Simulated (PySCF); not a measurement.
# C3H10O3Si, SMILES `CO[SiH](OC)OC`: electronic structure

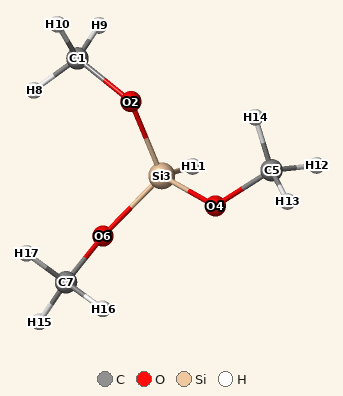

The molecule, with its atoms numbered as below. No frequency check shows the geometry to be a minimum.

Coordinates in Å:

```
C1       1.2439    2.2642   -0.2300
O2       0.1611    1.3810   -0.3011
Si3     -0.0541    0.0054    0.5476
O4      -1.3817   -0.6715   -0.0779
C5      -2.6360   -0.0837   -0.2770
O6       1.1595   -1.0593    0.4703
C7       1.5238   -1.9534   -0.5461
H8       2.1891    1.7234   -0.1498
H9       1.1416    2.9180    0.6393
H10      1.2454    2.8688   -1.1382
H11     -0.0940    0.2429    1.9811
H12     -3.1598    0.0170    0.6764
H13     -3.2092   -0.7366   -0.9365
H14     -2.5375    0.9025   -0.7323
H15      2.2699   -2.6351   -0.1350
H16      0.6574   -2.5223   -0.8862
H17      1.9528   -1.4185   -1.3973
```

### 1. Bonding charge

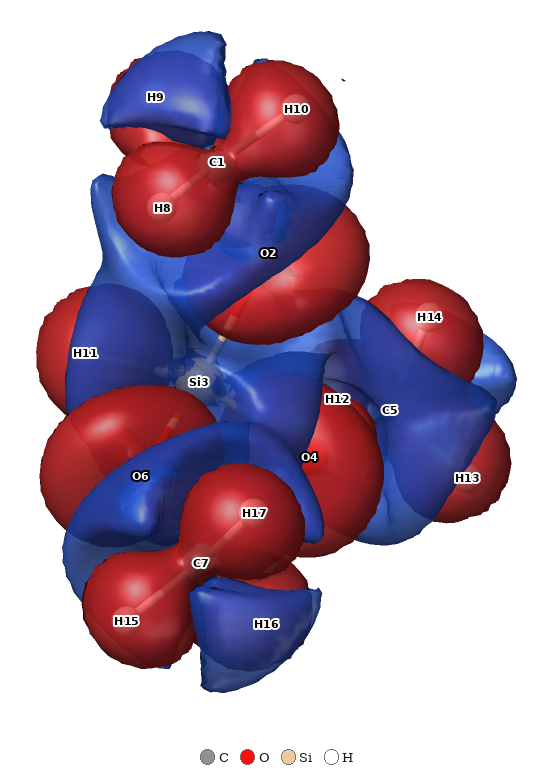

Deformation density (molecule less spherical, spin-averaged free atoms at the same positions), surfaces at ±0.04 e/Å³; red: gain, blue: loss.

Level of theory: PBE0/def2-SVP (PySCF), at a geometry from GFN2-xTB.

**Describe the bonding that the map shows.**

The five largest and four smallest: C5–H14: +0.74 e/Å³ at the bond critical point (bond length 1.09 Å, Mayer order 1.0). C7–H16: +0.74 e/Å³ at the bond critical point (bond length 1.09 Å, Mayer order 1.0). C7–H15: +0.74 e/Å³ at the bond critical point (bond length 1.09 Å, Mayer order 1.0). C5–H13: +0.74 e/Å³ at the bond critical point (bond length 1.09 Å, Mayer order 1.0). C1–H10: +0.74 e/Å³ at the bond critical point (bond length 1.09 Å, Mayer order 1.0). O4–C5: +0.05 e/Å³ at the bond critical point (bond length 1.40 Å, Mayer order 0.9); up to 0.6 Å beside the axis the gain reaches +0.26 e/Å³. Si3–O4: +0.04 e/Å³ at the bond critical point (bond length 1.62 Å, Mayer order 1.1); up to 0.6 Å beside the axis the gain reaches +0.33 e/Å³. O2–Si3: +0.04 e/Å³ at the bond critical point (bond length 1.63 Å, Mayer order 1.1); up to 0.6 Å beside the axis the gain reaches +0.33 e/Å³. Si3–O6: +0.04 e/Å³ at the bond critical point (bond length 1.62 Å, Mayer order 1.1); up to 0.6 Å beside the axis the gain reaches +0.33 e/Å³. In all, 3.9 electrons gather in the regions of gain relative to the promolecule. A small or negative value marks a very polar bond, one between electron-rich atoms, whose free-atom densities already overlap strongly, a long bond to a heavier atom, or a closed-shell contact such as a hydrogen bond.

**Where do the Hirshfeld charges lie?**

The highest Hirshfeld charge is on Si3 (+0.47 e), the lowest on O2 (−0.23 e).

### 2. Local ionisation energy

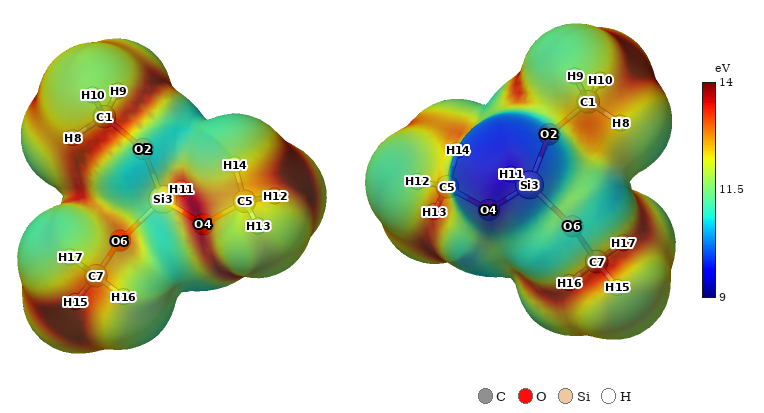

Average local ionisation energy on the surface of electron density 0.001 a.u. (back view left, front view right).

**Locate the minima of the map.**

The lowest value is 9.6 eV, 1.5 Å from H11. Further minima include 10.7 eV, 1.8 Å from O4; 10.7 eV, 1.8 Å from O6; 10.8 eV, 1.8 Å from O2. For comparison, the highest occupied orbital lies at −8.0 eV.

**What volume does the surface enclose, and what is the dipole moment?**

About 155 Å³; the dipole moment is 1.2 D.

### 3. Excited states

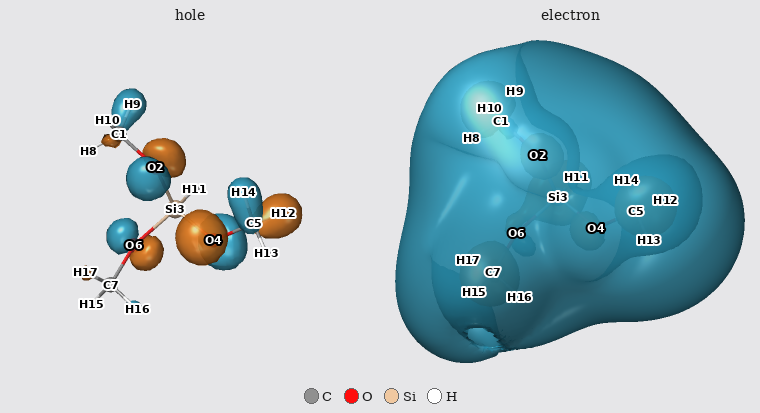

Leading natural transition orbital pair of S₂ (TDA singlet states); the surfaces enclose about 70 % of each orbital's density.

Level of theory: B3LYP/6-31+G* (PySCF), at a geometry from GFN2-xTB.

**Where does the state lie, and where do hole and electron sit?**

7.27 eV (171 nm), f = 0.000 (very weak), diffuse (Rydberg-like) orbital; the leading pair carries 84 %; hole on O4 (33 %), O2 (19 %) and O6 (9 %), electron on C5 (16 %), Si3 (16 %) and C1 (12 %) (atom shares of so diffuse an orbital are rough) (shares are of the whole state, not of the leading pair alone); their centroids lie 0.5 Å apart; S₁ and S₃ lie within 0.1 eV of it. In canonical orbitals it is mainly HOMO−1 → LUMO (62 %). The HOMO–LUMO gap is 8.06 eV.

### 4. In an electric field

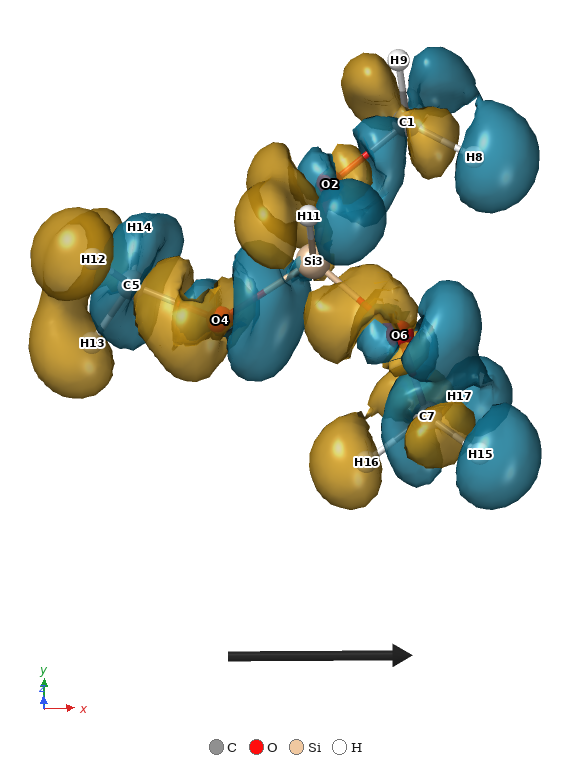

Change of the electron density in a uniform field of 0.41 V/Å along +x (arrow), surfaces at ±0.003 e/Å³ (yellow: gain, teal: loss).

PySCF calculation, BP86/6-31+G*, gas phase; geometry: GFN2-xTB. The basis has diffuse s and p functions alone, which still leaves polarisabilities too small, most of all across bonds.

**How large is the response?**

The induced dipole is 1.53 D (along the field); α along this axis, from the fields in both directions, is 75 bohr³ (11.2 Å³).

**Which atoms gain and lose the most charge?**

Electrons gather most on H13 (Hirshfeld charge changes by −0.012 e) and leave H8 most (+0.014 e); 0.145 electrons are displaced in all.

### 5. Localised orbitals

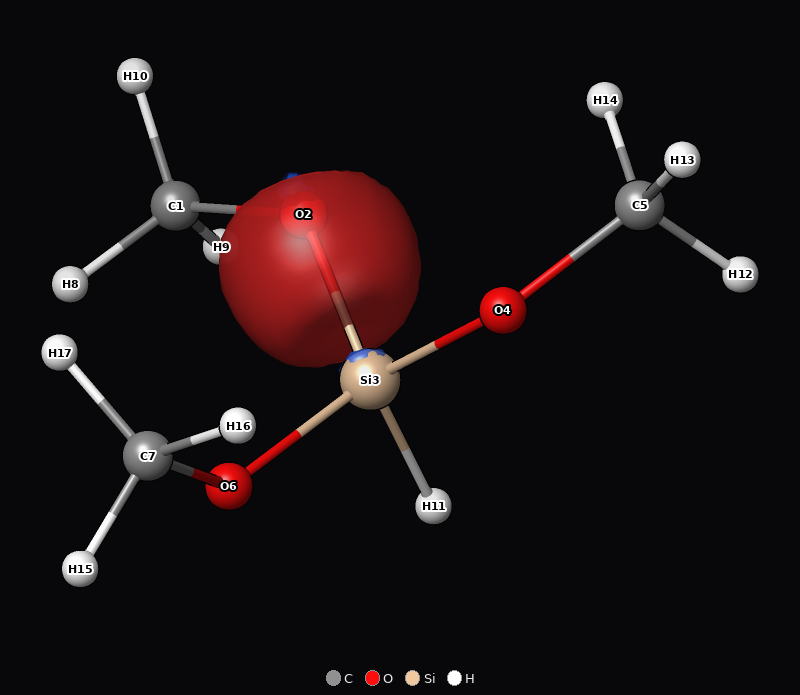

Intrinsic bond orbitals (IBO), occupied; each surface holds about 80 % of the orbital's density. Energies are diagonal elements of the Fock matrix.

Computed with PySCF, B3LYP/cc-pVDZ, geometry: GFN2-xTB.

**What does this orbital represent?**

σ bond O2–Si3 (O2 78 %, Si3 21 %; −20.0 eV).

Run times: 4 timed runs behind this (inputs of 17 atoms) took 24 s to 4.4 min of wall time each, on one thread of Intel Xeon Platinum 8259CL (Skylake/Cascade Lake). The hosts were shared, so the times are rough.
